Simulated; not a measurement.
# LiRe: a trial structure relaxed, part 2 of 3

Aim: relax LiRe from this start, hexagonal BN type (P6_3/mmc, No. 194), and see where it ends.

DFT PBE, scalar-relativistic, plane waves, PAW. The steps go on from the part before.

### 3 A loose first relaxation

input.yaml reads:

```yaml
crystal:
  lattice:
    - [3.132296544, 0.0, 0.0]
    - [-1.5661482721, 2.7126483793, 0.0]
    - [0.0, 0.0, 8.3326369265]
  atoms:
    - { symbol: Li, position: [0.3333333333, 0.6666666667, 0.25] }
    - { symbol: Li, position: [0.6666666667, 0.3333333333, 0.75] }
    - { symbol: Re, position: [0.3333333333, 0.6666666667, 0.75] }
    - { symbol: Re, position: [0.6666666667, 0.3333333333, 0.25] }
basis:
  ecutwfc: 420
kpoints:
  mp_grid: { grid: [6, 6, 2] }
hamiltonian:
  xc: pbe
scf:
  occupations: { method: gaussian, width: 0.1 }
  lower_state_search: "off"
output:
  forces: true
  stress: true
  eigenvalues: true
relax:
  adjacent_minimum: "off"
  f_tol: 0.04
  max_steps: 70
  cell: { stress_tol: 0.4 }
```

On the command line:

```console
dft run input.yaml --threads 1 --pin off --max-ram 2560MiB --backend cpu --events-out ev --progress --plain --runs-dir out
```

Standard output:

```text
Warning: RAYON_NUM_THREADS=1 ignored (pool sized by the plan → 1); use --threads N
Engine: dft, aarch64-unknown-linux-gnu
Pseudopotentials: kind: paw
Pseudopotential: Li, paw, valence charge 3, recommended cutoff 420 eV (normal), Li.paw
Pseudopotential: Re, paw, valence charge 15, recommended cutoff 420 eV (normal), Re.paw
Functional definition: PBE
  parameter kappa = 0.804
  parameter beta = 0.06672455060314922
  exchange = pbe_x(kappa = kappa, mu = beta*pi^2/3)
  correlation = pbe_c(beta = beta)
Crystal: 4 atoms, lattice volume = 70.801 Å³
Basis set: ecut = 420 eV, 1359 PW (Γ), exchange–correlation on 48×48×120 points (8 copies of the dense FFT grid, shifted against one another)
Bands: 22, of which v1, the nominal top of the filled ones, is band 18 counted from 1 (17 counted from 0)
Symmetry: 24 space group operations
Space group: P63/mmc (ITA 194), of the structure as read, at distance tolerance 4.1e-5 Å
k-points: 14 of 72
Non-local potential: Li, projectors of the file, l = 0: 3, l = 1: 2, l = 2: 1
Non-local potential: Re, projectors of the file, l = 0: 3, l = 1: 2, l = 2: 2, l = 3: 1
PAW form: soft (Blöchl's): semilocal exchange-correlation on the pseudo side does not see the compensation charge
PAW one-centre angular grid: Li, 110 points (default); XC on 64 Gauss nodes
PAW one-centre angular grid: Re, 590 points (default); XC on 64 Gauss nodes
Initial density: superposition of atomic densities (neutral atoms: chi_scale 0, normalization atom), corrected by the library's trained network
Initial wavefunctions: pseudopotential atomic-orbital guess
Functional: x = pbe(κ = 0.804, μ = 0.2195149727645171), c = pbe(β = 0.06672455060314922)
SCF iter   1: F=—  HF=-22123.670053 eV  |F-HF|=—  |Δ(HF+E_count)|=         —  Δρ=2.29e-2  dr2=3.98e-1  ethr=1.77e-3  ⟨swp⟩=6.1  Hψ=2980  notcnv=0
automatic band count: the SCF goes on with 26 bands, as 22 were too few: the levels above may hold too much charge
preconditioner: auto → LDOS  [metal: Δε(μ)=0.022 eV  Ē_g=5.278 eV  σ=0.100 eV  W_gap=0.12  n_scr=24 (ndim 8)  ℏωp=17.7 eV  f_vac=0.018  D(μ)=10.52/eV (n_scr^D=186)  β→1.0]
SCF iter   2: F=—  HF=-22123.610438 eV  |F-HF|=—  |Δ(HF+E_count)|=   5.96e-2  Δρ=1.74e-2  dr2=1.88e-1  ethr=1.11e-3  ⟨swp⟩=2.0  Hψ=548  notcnv=0  defer=20
SCF iter   3: F=—  HF=-22123.599586 eV  |F-HF|=—  |Δ(HF+E_count)|=   1.09e-2  Δρ=1.29e-2  dr2=1.05e-1  ethr=5.23e-4  ⟨swp⟩=2.9  Hψ=600  notcnv=0  defer=20
SCF iter   4: F=—  HF=-22123.590820 eV  |F-HF|=—  |Δ(HF+E_count)|=   8.77e-3  Δρ=6.29e-3  dr2=2.83e-2  ethr=2.92e-4  ⟨swp⟩=1.0  Hψ=354  notcnv=0  defer=20
SCF iter   5: F=—  HF=-22123.586981 eV  |F-HF|=—  |Δ(HF+E_count)|=   3.84e-3  Δρ=1.77e-3  dr2=2.03e-3  ethr=7.87e-5  ⟨swp⟩=1.0  Hψ=344  notcnv=0  defer=20
SCF iter   6: F=—  HF=-22123.586836 eV  |F-HF|=—  |Δ(HF+E_count)|=   1.46e-4  Δρ=7.44e-4  dr2=3.14e-4  ethr=5.63e-6  ⟨swp⟩=2.1  Hψ=430  notcnv=0  defer=20
SCF iter   7: F=—  HF=-22123.586817 eV  |F-HF|=—  |Δ(HF+E_count)|=   1.84e-5  Δρ=2.39e-4  dr2=2.21e-5  ethr=8.72e-7  ⟨swp⟩=1.1  Hψ=357  notcnv=0  defer=20
SCF iter   8: F=—  HF=-22123.586818 eV  |F-HF|=—  |Δ(HF+E_count)|=   2.90e-7  Δρ=6.65e-5  dr2=7.30e-7  ethr=6.13e-8  ⟨swp⟩=2.4  Hψ=460  notcnv=0  defer=20
SCF iter   9: F=-22123.586818 eV  HF=-22123.586818 eV  |F-HF|=7.90e-8  |Δ(HF+E_count)|=   8.88e-7  Δρ=1.85e-5  dr2=7.15e-8  ethr=2.78e-10  ⟨swp⟩=6.3  Hψ=1610  notcnv=0
SCF 1 converged in 9 iterations: F = -22123.586818 eV  dr2 = 7.15e-8
relax step   1: F+E_penalty+E_count = -22123.58681849 eV  Δ(F+E_penalty+E_count) = +0.000e0 eV  max|allowed force component| = 2.591e-16 eV/Å  Δτ_max = 0.0000 Å  P = +31.405 GPa  Ω = 70.801 Å³  (9 SCF iters, dr2 threshold 1.00e-7 eV, accepted)
Crystal: 4 atoms, lattice volume = 73.646 Å³
Basis set: ecut = 420 eV, 1479 PW (Γ), exchange–correlation on 48×48×120 points (8 copies of the dense FFT grid, shifted against one another)
Bands: 26, of which v1, the nominal top of the filled ones, is band 18 counted from 1 (17 counted from 0)
Initial density: handed on by an earlier stage of this run
Initial wavefunctions: those handed on with the density
iter 1 solved again at ethr=3.22e-4 eV; its pass at ethr=3.10e-3 eV (dr2=1.16e-1 eV) is discarded
SCF iter   1: F=—  HF=-22125.610379 eV  |F-HF|=—  |Δ(HF+E_count)|=         —  Δρ=1.40e-2  dr2=1.10e-1  ethr=3.22e-4  ⟨swp⟩=1.0  Hψ=2070  notcnv=0
preconditioner: auto → Kerker (q_TF=auto, 2.421 Å⁻¹)  [metal: Δε(μ)=0.014 eV  Ē_g=4.754 eV  σ=0.100 eV  W_gap=0.08  n_scr=24 (ndim 8)  ℏωp=17.3 eV  f_vac=0.002  D(μ)=12.12/eV (n_scr^D=198)]
SCF iter   2: F=—  HF=-22125.594786 eV  |F-HF|=—  |Δ(HF+E_count)|=   1.56e-2  Δρ=3.46e-3  dr2=1.31e-2  ethr=3.05e-4  ⟨swp⟩=1.2  Hψ=368  notcnv=0
SCF iter   3: F=—  HF=-22125.593512 eV  |F-HF|=—  |Δ(HF+E_count)|=   1.27e-3  Δρ=2.20e-3  dr2=5.67e-3  ethr=3.64e-5  ⟨swp⟩=1.0  Hψ=364  notcnv=0
SCF iter   4: F=—  HF=-22125.592954 eV  |F-HF|=—  |Δ(HF+E_count)|=   5.59e-4  Δρ=4.65e-4  dr2=2.69e-4  ethr=1.57e-5  ⟨swp⟩=2.1  Hψ=439  notcnv=0
SCF iter   5: F=—  HF=-22125.592985 eV  |F-HF|=—  |Δ(HF+E_count)|=   3.14e-5  Δρ=1.30e-4  dr2=2.05e-5  ethr=7.47e-7  ⟨swp⟩=2.1  Hψ=506  notcnv=0
SCF iter   6: F=—  HF=-22125.592994 eV  |F-HF|=—  |Δ(HF+E_count)|=   8.50e-6  Δρ=6.00e-5  dr2=3.82e-6  ethr=5.68e-8  ⟨swp⟩=2.0  Hψ=576  notcnv=0
SCF iter   7: F=-22125.592996 eV  HF=-22125.592996 eV  |F-HF|=1.31e-8  |Δ(HF+E_count)|=   2.86e-6  Δρ=1.37e-5  dr2=1.76e-7  ethr=1.11e-9  ⟨swp⟩=3.6  Hψ=1444  notcnv=0
SCF 2 converged in 7 iterations: F = -22125.592996 eV  dr2 = 1.76e-7
relax step   2: F+E_penalty+E_count = -22125.59299637 eV  Δ(F+E_penalty+E_count) = -2.006e0 eV  max|allowed force component| = 1.665e-16 eV/Å  Δτ_max = 0.0000 Å  P = +20.637 GPa  Ω = 73.646 Å³  energy of the carried Pulay correction = -8.899e-4 eV  (7 SCF iters, dr2 threshold 4.00e-7 eV, accepted)
Crystal: 4 atoms, lattice volume = 76.753 Å³
Basis set: ecut = 420 eV, 1501 PW (Γ), exchange–correlation on 48×48×120 points (8 copies of the dense FFT grid, shifted against one another)
iter 1 solved again at ethr=1.68e-4 eV; its pass at ethr=3.10e-3 eV (dr2=6.03e-2 eV) is discarded
SCF iter   1: F=—  HF=-22127.358484 eV  |F-HF|=—  |Δ(HF+E_count)|=         —  Δρ=8.83e-3  dr2=5.71e-2  ethr=1.68e-4  ⟨swp⟩=1.4  Hψ=2137  notcnv=0
preconditioner: auto → Kerker (q_TF=auto, 2.405 Å⁻¹)  [metal: Δε(μ)=0.022 eV  Ē_g=4.358 eV  σ=0.100 eV  W_gap=0.12  n_scr=22 (ndim 8)  ℏωp=17.0 eV  f_vac=0.000  D(μ)=11.68/eV (n_scr^D=174)]
SCF iter   2: F=—  HF=-22127.350339 eV  |F-HF|=—  |Δ(HF+E_count)|=   8.15e-3  Δρ=3.61e-3  dr2=1.57e-2  ethr=1.59e-4  ⟨swp⟩=1.0  Hψ=364  notcnv=0
SCF iter   3: F=—  HF=-22127.347996 eV  |F-HF|=—  |Δ(HF+E_count)|=   2.34e-3  Δρ=1.68e-3  dr2=3.94e-3  ethr=4.35e-5  ⟨swp⟩=1.1  Hψ=366  notcnv=0
SCF iter   4: F=—  HF=-22127.347569 eV  |F-HF|=—  |Δ(HF+E_count)|=   4.28e-4  Δρ=3.63e-4  dr2=1.53e-4  ethr=1.09e-5  ⟨swp⟩=2.1  Hψ=476  notcnv=0
SCF iter   5: F=—  HF=-22127.347572 eV  |F-HF|=—  |Δ(HF+E_count)|=   2.92e-6  Δρ=8.73e-5  dr2=6.54e-6  ethr=4.26e-7  ⟨swp⟩=2.0  Hψ=536  notcnv=0
SCF iter   6: F=—  HF=-22127.347578 eV  |F-HF|=—  |Δ(HF+E_count)|=   6.12e-6  Δρ=2.69e-5  dr2=7.63e-7  ethr=1.82e-8  ⟨swp⟩=2.0  Hψ=521  notcnv=0
SCF iter   7: F=-22127.347578 eV  HF=-22127.347578 eV  |F-HF|=2.06e-8  |Δ(HF+E_count)|=   2.92e-7  Δρ=7.05e-6  dr2=5.26e-8  ethr=1.11e-9  ⟨swp⟩=6.4  Hψ=1511  notcnv=0
SCF 3 converged in 7 iterations: F = -22127.347578 eV  dr2 = 5.26e-8
relax step   3: F+E_penalty+E_count = -22127.34757810 eV  Δ(F+E_penalty+E_count) = -1.755e0 eV  max|allowed force component| = 1.330e-16 eV/Å  Δτ_max = 0.0000 Å  P = +11.823 GPa  Ω = 76.753 Å³  energy of the carried Pulay correction = -1.831e-3 eV  (7 SCF iters, dr2 threshold 4.00e-7 eV, accepted)
[... from here on, the SCF cycles and remarks between the steps are left out ...]
relax step   4: F+E_penalty+E_count = -22128.81427957 eV  Δ(F+E_penalty+E_count) = -1.467e0 eV  max|allowed force component| = 3.042e-16 eV/Å  Δτ_max = 0.0000 Å  P = +5.455 GPa  Ω = 77.507 Å³  energy of the carried Pulay correction = -1.959e-3 eV  (6 SCF iters, dr2 threshold 4.00e-7 eV, accepted)
relax step   5: F+E_penalty+E_count = -22130.12107876 eV  Δ(F+E_penalty+E_count) = -1.307e0 eV  max|allowed force component| = 1.191e-16 eV/Å  Δτ_max = 0.0000 Å  P = +0.665 GPa  Ω = 76.444 Å³  energy of the carried Pulay correction = -1.494e-3 eV  (6 SCF iters, dr2 threshold 4.00e-7 eV, accepted)
relax step   6: F+E_penalty+E_count = -22131.40391177 eV  Δ(F+E_penalty+E_count) = -1.283e0 eV  max|allowed force component| = 3.400e-16 eV/Å  Δτ_max = 0.0000 Å  P = -3.207 GPa  Ω = 74.207 Å³  energy of the carried Pulay correction = -6.273e-4 eV  (6 SCF iters, dr2 threshold 4.00e-7 eV, accepted)
relax step   7: F+E_penalty+E_count = -22132.69649449 eV  Δ(F+E_penalty+E_count) = -1.293e0 eV  max|allowed force component| = 1.076e-16 eV/Å  Δτ_max = 0.0000 Å  P = -6.048 GPa  Ω = 71.158 Å³  energy of the carried Pulay correction = +5.490e-4 eV  (7 SCF iters, dr2 threshold 4.00e-7 eV, accepted)
relax step   8: F+E_penalty+E_count = -22133.98630770 eV  Δ(F+E_penalty+E_count) = -1.290e0 eV  max|allowed force component| = 9.368e-17 eV/Å  Δτ_max = 0.0000 Å  P = -7.427 GPa  Ω = 67.556 Å³  energy of the carried Pulay correction = +1.978e-3 eV  (7 SCF iters, dr2 threshold 4.00e-7 eV, accepted)
relax step   9: F+E_penalty+E_count = -22135.10767531 eV  Δ(F+E_penalty+E_count) = -1.121e0 eV  max|allowed force component| = 4.510e-17 eV/Å  Δτ_max = 0.0000 Å  P = -5.732 GPa  Ω = 63.177 Å³  energy of the carried Pulay correction = +3.785e-3 eV  (7 SCF iters, dr2 threshold 4.00e-7 eV, accepted)
relax step  10: F+E_penalty+E_count = -22135.83629688 eV  Δ(F+E_penalty+E_count) = -7.286e-1 eV  max|allowed force component| = 1.237e-16 eV/Å  Δτ_max = 0.0000 Å  P = -5.423 GPa  Ω = 61.424 Å³  energy of the carried Pulay correction = +4.626e-3 eV  (7 SCF iters, dr2 threshold 4.00e-7 eV, accepted)
relax step  11: F+E_penalty+E_count = -22135.90490116 eV  Δ(F+E_penalty+E_count) = -6.860e-2 eV  max|allowed force component| = 5.782e-17 eV/Å  Δτ_max = 0.0000 Å  P = +0.305 GPa  Ω = 58.524 Å³  energy of the carried Pulay correction = +5.876e-3 eV  (6 SCF iters, dr2 threshold 4.00e-7 eV, accepted)
relax step  12: F+E_penalty+E_count = -22136.08973695 eV  Δ(F+E_penalty+E_count) = -1.848e-1 eV  max|allowed force component| = 8.095e-17 eV/Å  Δτ_max = 0.0000 Å  P = +4.472 GPa  Ω = 58.524 Å³  stress off target by 6.61e0 GPa  SCF on the basis re-selected at this cell (its energy is not comparable with the rows above)  (6 SCF iters)
relax step  13: F+E_penalty+E_count = -22136.15250170 eV  Δ(F+E_penalty+E_count) = -6.276e-2 eV  max|allowed force component| = 2.244e-16 eV/Å  Δτ_max = 0.0000 Å  P = +1.681 GPa  Ω = 60.619 Å³  energy of the carried Pulay correction = -9.100e-4 eV  (6 SCF iters, dr2 threshold 4.00e-7 eV, accepted)
relax step  14: F+E_penalty+E_count = -22136.16879678 eV  Δ(F+E_penalty+E_count) = -1.630e-2 eV  max|allowed force component| = 1.671e-16 eV/Å  Δτ_max = 0.0000 Å  P = +0.197 GPa  Ω = 62.072 Å³  energy of the carried Pulay correction = -1.522e-3 eV  (6 SCF iters, dr2 threshold 4.00e-7 eV, accepted)
iter 1 solved again at ethr=1.01e-7 eV; its pass at ethr=3.10e-3 eV (dr2=3.63e-5 eV) is discarded
SCF iter   1: F=—  HF=-22136.170181 eV  |F-HF|=—  |Δ(HF+E_count)|=         —  Δρ=2.15e-4  dr2=2.49e-6  ethr=1.01e-7  ⟨swp⟩=3.0  Hψ=2338  notcnv=0
preconditioner: auto → Kerker (q_TF=auto, 2.491 Å⁻¹)  [metal: Δε(μ)=0.054 eV  Ē_g=5.354 eV  σ=0.100 eV  W_gap=0.29  n_scr=20 (ndim 8)  ℏωp=18.9 eV  f_vac=0.000  D(μ)=3.47/eV (n_scr^D=28)]
SCF iter   2: F=—  HF=-22136.170259 eV  |F-HF|=—  |Δ(HF+E_count)|=   7.78e-5  Δρ=1.10e-4  dr2=6.25e-7  ethr=6.93e-9  ⟨swp⟩=2.8  Hψ=648  notcnv=0
SCF iter   3: F=—  HF=-22136.170281 eV  |F-HF|=—  |Δ(HF+E_count)|=   2.29e-5  Δρ=5.09e-6  dr2=6.16e-9  ethr=1.74e-9  ⟨swp⟩=2.5  Hψ=587  notcnv=0
iter 4 did not close the SCF: its close was put off for the readings that it lacked (scf_convergence_deferred on its scf_iter line)
SCF iter   4: F=-22136.170281 eV  HF=-22136.170281 eV  |F-HF|=1.46e-10  |Δ(HF+E_count)|=   1.67e-8  Δρ=1.35e-6  dr2=1.48e-9  ethr=1.71e-11  ⟨swp⟩=1.6  Hψ=400  notcnv=0
iter 5 did not close the SCF: its close was put off for the readings that it lacked (scf_convergence_deferred on its scf_iter line)
SCF iter   5: F=-22136.170281 eV  HF=-22136.170281 eV  |F-HF|=3.64e-11  |Δ(HF+E_count)|=  6.55e-11  Δρ=4.24e-7  dr2=2.30e-10  ethr=4.10e-12  ⟨swp⟩=1.2  Hψ=381  notcnv=0
SCF iter   6: F=-22136.170281 eV  HF=-22136.170281 eV  |F-HF|=7.28e-12  |Δ(HF+E_count)|=    0.00e0  Δρ=1.37e-7  dr2=2.10e-11  ethr=1.00e-12  ⟨swp⟩=1.6  Hψ=899  notcnv=0
SCF 15 converged in 6 iterations: F = -22136.170281 eV  dr2 = 2.10e-11
relax step  15: F+E_penalty+E_count = -22136.17028144 eV  Δ(F+E_penalty+E_count) = -1.485e-3 eV  max|allowed force component| = 2.614e-16 eV/Å  Δτ_max = 0.0000 Å  P = +0.195 GPa  Ω = 62.072 Å³  stress off target by 3.71e-1 GPa  SCF on the basis re-selected at this cell (its energy is not comparable with the rows above)  (6 SCF iters)
basis re-selected at this cell: Δ(F+E_penalty+E_count) = -1.485e-3 eV, ΔP = -0.002 GPa vs the last step (what re-selecting the basis moved, of the pressure what is left beyond the Pulay correction that the steps carried, after the strain that the cell walked since its last selection, with what the two solves' SCF thresholds leave and, on support functions, any second-order correction that the steps lacked; it is no measure of the basis error at this ecutwfc). This SCF's stress stands 3.71e-1 GPa from its target on what of the cell is left free (relax.cell.stress_tol is 4.00e-1 GPa) and its largest allowed force component is 2.61e-16 eV/Å (relax.f_tol is 4.00e-2 eV/Å): within both
SCF converged after 6 iterations
Free energy (F): -22136.170281 eV
Harris-Foulkes:  -22136.170281 eV  (|F-HF|=7.28e-12)
Internal energy: -22136.152927 eV  (E = F + TS)
E sigma→0 (E₀):  -22136.161604 eV
Entropy (-TS):   -0.017355 eV (-4.339 meV/atom)
Fermi energy:    10.966916 eV
--- Per-component energies (eV) ---
  E_band       = -617.562714
  E_kinetic    = 1117.748396
  E_local      = -2842.725049  (includes V_loc(G=0)·N_el)
  E_nonlocal   = 43.444281
  E_hartree    = 1001.431954
  E_xc         = -820.790991
  E_vxc        = -624.796489  (∫ρ·V_xc dr)
  E_paw        = -17362.596382  (= ΣΔE_a)
  E_vpaw       = -314.097412  (= ΣTr[D̂ρ^β])
  E_aug_tail   = -0.000138  (compensation charges beyond the density's cutoff)
  E_ewald      = -3272.664999
  E_smearing   = -0.017355  (= −TS)
  E_closure    = 0.000000  (closes the sum)
  Σ components = -22136.170281   (vs F -22136.170281, Δ=0.00e0)
--- Forces (eV/Å), atoms counted from 1 ---
  atom   1  Li     0.00000000     0.00000000     0.00000000
  atom   2  Li    -0.00000000    -0.00000000    -0.00000000
  atom   3  Re    -0.00000000    -0.00000000    -0.00000000
  atom   4  Re     0.00000000     0.00000000     0.00000000
  max |Σ_I F_I| component: 2.78e-17 eV/Å
--- Stress (GPa, compression-positive) ---
        0.106238       0.000000      -0.000000
        0.000000       0.106238      -0.000000
       -0.000000      -0.000000       0.371361
  P = ⅓ Tr σ = 0.1946 GPa (1.946 kbar)
--- Band table (eV; the first three rows and the last of 14) ---
  k-point 0: bands = ["-68.3583", "-68.3458", "-32.9033", "-32.8949", "-30.2918", "-30.2918", "-30.2684", "-30.2197", "-30.2197", "-30.1001", "5.4752", "9.2111", "9.6332", "9.6332", "9.9233", "9.9233", "9.9817", "9.9817", "11.5802", "12.1159", "12.4071", "12.4071", "16.4355", "18.8490", "18.8490", "21.2871"]
  k-point 1: bands = ["-68.3519", "-68.3519", "-32.9394", "-32.9394", "-30.2557", "-30.2557", "-30.2557", "-30.2557", "-30.1303", "-30.1303", "7.3779", "7.3779", "8.9326", "8.9326", "8.9326", "8.9326", "10.0570", "10.0570", "12.3212", "12.3212", "12.3212", "12.3212", "20.3639", "20.3639", "20.3639", "20.3639"]
  k-point 2: bands = ["-68.3575", "-68.3465", "-32.9105", "-32.9033", "-30.2956", "-30.2819", "-30.2583", "-30.2176", "-30.2158", "-30.1098", "5.8330", "9.3059", "9.5315", "9.7417", "9.7573", "9.9422", "9.9523", "10.1938", "11.1027", "11.7868", "12.6205", "14.0091", "15.7103", "17.4852", "17.9494", "20.6205"]
  k-point 13: bands = ["-68.3516", "-68.3516", "-32.9744", "-32.9744", "-30.2650", "-30.2650", "-30.2253", "-30.2253", "-30.1226", "-30.1226", "7.8273", "7.8273", "9.2535", "9.2535", "10.5712", "10.5712", "10.6430", "10.6430", "10.7391", "10.7391", "14.3703", "14.3703", "14.6671", "14.6671", "15.9417", "15.9417"]
--- Relaxed structure (13 steps of the walk, 13 accepted, 2 SCFs on fresh bases) ---
  F+E_penalty+E_count = -22136.17028144 eV   max|allowed force component| = 2.614e-16 eV/Å   (the final SCF, on the basis selected at the relaxed cell)
  cell:  # Å, volume = 62.0715 Å³
    - [3.987076852844177, 7.349041155482922e-11, 1.0781363975825909e-17]
    - [-1.9935384264857332, 3.4529098413672217, -5.390681988085054e-18]
    - [2.868093436265706e-17, 1.6809911658585304e-33, 4.508713262937056]
  atoms:
    - { symbol: Li, position: [0.3333333333333333, 0.6666666666666667, 0.25] }
    - { symbol: Li, position: [0.6666666666666665, 0.3333333333333333, 0.7500000000000001] }
    - { symbol: Re, position: [0.3333333333333333, 0.6666666666666667, 0.7500000000000001] }
    - { symbol: Re, position: [0.6666666666666665, 0.3333333333333333, 0.25] }
```

Run time: 24 s. Hardware: 1 thread of Arm Neoverse V1, shared host; peak memory 0.33 GiB.

Relaxation path:

| step | E - E(step 1) (eV/cell) | largest force component (eV/Å) | pressure (GPa) | volume (Å³) |
| --- | --- | --- | --- | --- |
| 1 | 0.0000 | 0.0000 | 31.40 | 70.80 |
| 2 | -2.0062 | 0.0000 | 20.64 | 73.65 |
| 3 | -3.7608 | 0.0000 | 11.82 | 76.75 |
| 4 | -5.2275 | 0.0000 | 5.45 | 77.51 |
| 5 | -6.5343 | 0.0000 | 0.66 | 76.44 |
| 6 | -7.8171 | 0.0000 | -3.21 | 74.21 |
| 7 | -9.1097 | 0.0000 | -6.05 | 71.16 |
| 8 | -10.3995 | 0.0000 | -7.43 | 67.56 |
| 9 | -11.5209 | 0.0000 | -5.73 | 63.18 |
| 10 | -12.2495 | 0.0000 | -5.42 | 61.42 |
| 11 | -12.3181 | 0.0000 | 0.31 | 58.52 |
| 12 | -12.5029 | 0.0000 | 4.47 | 58.52 |
| 13 | -12.5657 | 0.0000 | 1.68 | 60.62 |
| 14 | -12.5820 | 0.0000 | 0.20 | 62.07 |
| 15 | -12.5835 | 0.0000 | 0.19 | 62.07 |

Step 1 is the start. Steps 12, 15 each repeat the geometry before them on a plane-wave basis chosen anew, so the energy can jump there without any move.

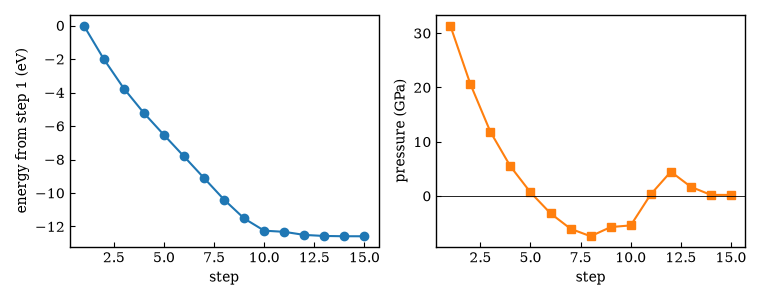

Energy and pressure along the relaxation.

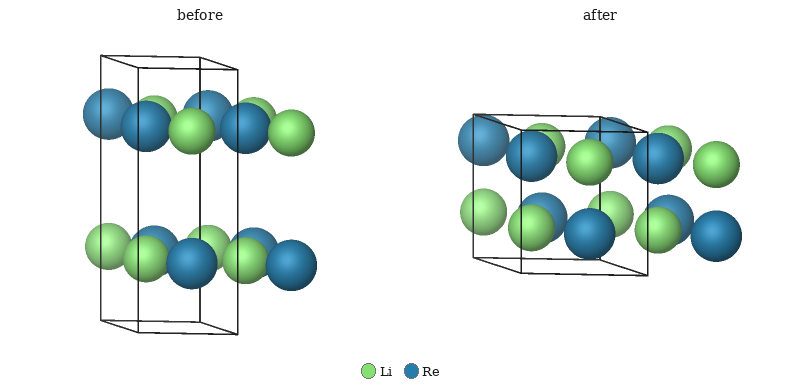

Before and after, at one scale.

|  | before | after | change |
| --- | --- | --- | --- |
| a (Å) | 3.132 | 3.987 | +27.3 % |
| b (Å) | 3.132 | 3.987 | +27.3 % |
| c (Å) | 8.333 | 4.509 | -45.9 % |
| volume (Å³/atom) | 17.70 | 15.52 | -12.3 % |
| shortest distance (Å) | 1.808 | 2.254 | +24.7 % |
| space group (0.01 Å) | P6_3/mmc | P6_3/mmc | same |

Forces and stress were held to the start's 24 operations: a distortion of lower symmetry was not tested.

[end of part 2 of 3]
